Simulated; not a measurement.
**F2H4OSi2: density, localisation and related maps**

Input file:

```
crystal:
  periodic: [false, false, false]
  atoms:
    - {symbol: Si, position_ang: [-1.271152, -0.908855, 0.007704]}
    - {symbol: F, position_ang: [-1.080780, -1.702421, 1.362828]}
    - {symbol: F, position_ang: [-0.937815, -1.921606, -1.160881]}
    - {symbol: H, position_ang: [-2.662980, -0.470523, -0.108771]}
    - {symbol: O, position_ang: [-0.268610, 0.336343, -0.044702]}
    - {symbol: Si, position_ang: [1.230631, 1.012781, -0.018980]}
    - {symbol: H, position_ang: [1.062220, 2.479146, -0.143254]}
    - {symbol: H, position_ang: [1.900773, 0.682807, 1.262077]}
    - {symbol: H, position_ang: [2.027613, 0.492528, -1.156121]}
basis:
  gaussian: {orbitals: def2-TZVPP}
hamiltonian: {xc: pbe0, dispersion: d4}
output: {orbitals: {seedname: orbitals}}
```

Launched as:

```sh
dft run in.yaml --threads 4 --pin off --events-out ev --progress --plain --max-ram 9574MiB
```

The product side of a reaction path; geometry: PBE0-D4/def2-TZVP.

Level of theory: RKS PBE0-D4/def2-TZVPP.

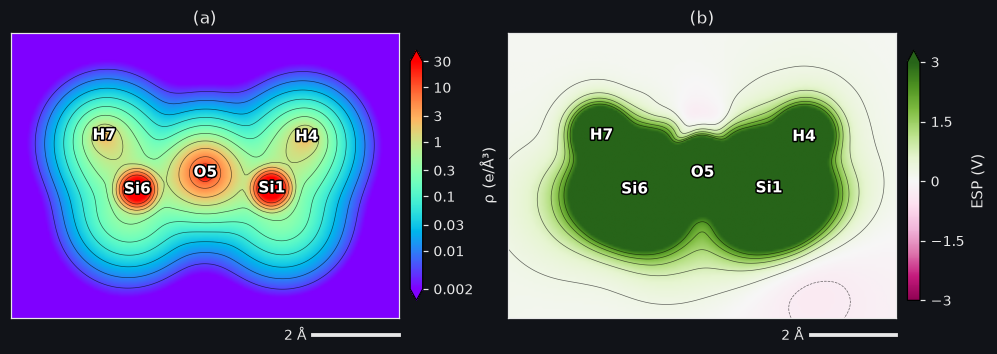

Figure 1. (a) electron density; (b) electrostatic potential on the plane of atoms H4, Si1 and O5.

What do the fields say about this system?

- The section cuts through Si, H and O sites.
- Si–O (1.60 Å): the density is about 1.3 e/Å³ at the midpoint.
- Si–H (1.46 Å): ρ is about 0.89 e/Å³ halfway.
- Si–O (1.64 Å): ρ is about 1.1 e/Å³ halfway.
- In this plane, outside the dense part of the molecule, the potential is most negative (−0.3 V) near F2, which lies off the plane.

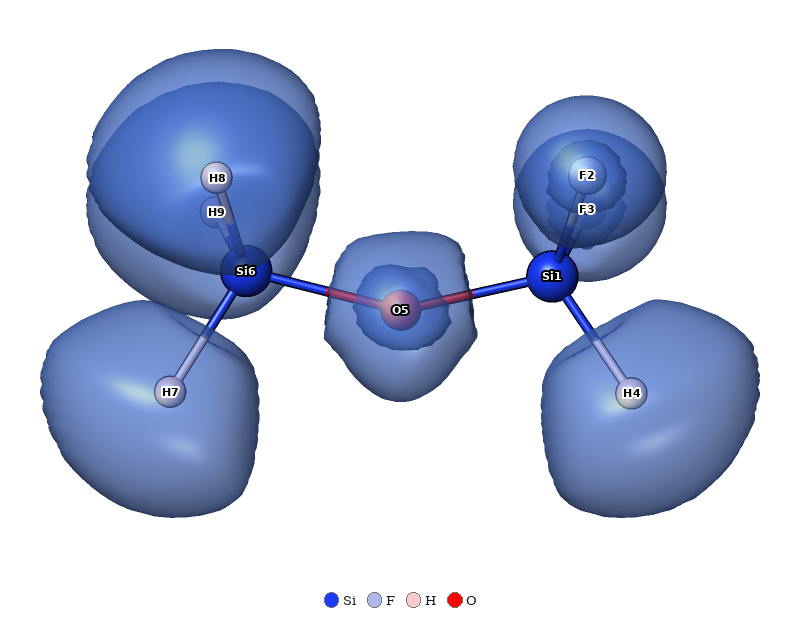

Figure 2. Isosurface of the ELF at 0.75 (blue), seen from one side. Core shells and regions of very low density are left out.

Identify the bonds, lone pairs and shells in this picture.

The surface consists of four regions around hydrogen nuclei, one region on O in which the atom's valence shell and bonds are merged and two regions wrapped around F (its lone pairs, merged into a ring or cap).


Si–F (1.58 Å): the ELF peaks at about 0.85 in the valence shell of F, 0.6 Å from its nucleus, and is about 0.50 at the midpoint. Si–O (1.60 Å): the ELF peaks at about 0.85 between the atoms; a polar covalent bond.

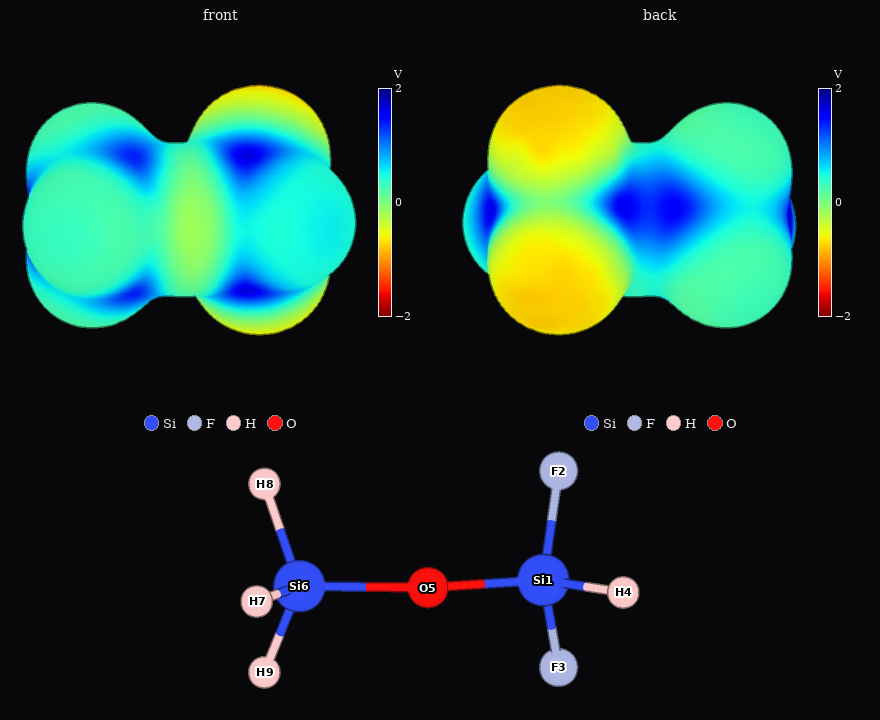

Figure 3. The molecular electrostatic potential painted on the density surface at 0.002 e/bohr³, seen from the front and from behind; the colour scale runs from red (negative) to blue (positive). The bare structure is drawn below in the same view.

Where is the surface potential most negative and most positive?

The most negative region (about −0.8 V, or −18 kcal/mol for a unit charge) lies over F2 and F3, the most positive (about +1.7 V, or +39 kcal/mol for a unit charge) over Si6.

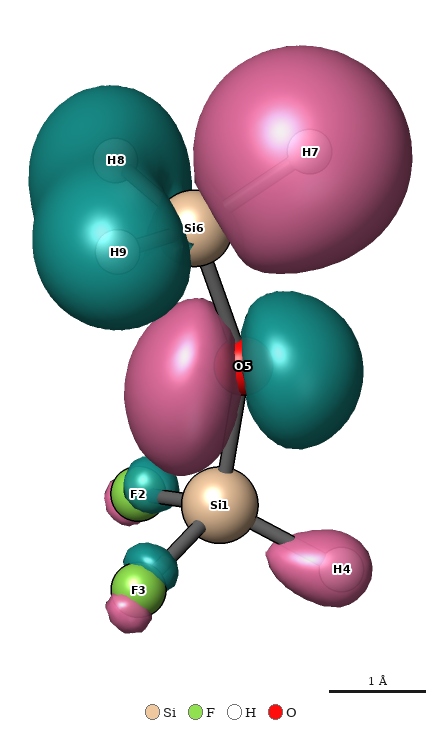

Figure 4. The HOMO−1 at ±0.1 Å⁻³ᐟ² (teal and pink are the two phases), seen at an oblique angle.

Where does this orbital lie, and at what energy?

Its weight (Hirshfeld) is mainly on Si6 (about 30 %), H7 (about 25 %), O5 (about 25 %), H8 (about 10 %) and H9 (about 10 %). Its energy is −9.52 eV.

Run time: the PBE0-D4/def2-TZVPP run behind this (9 atoms in its input) took 2.3 s on 4 threads of Arm Neoverse V2. The host was shared with other jobs. The program was a development build.
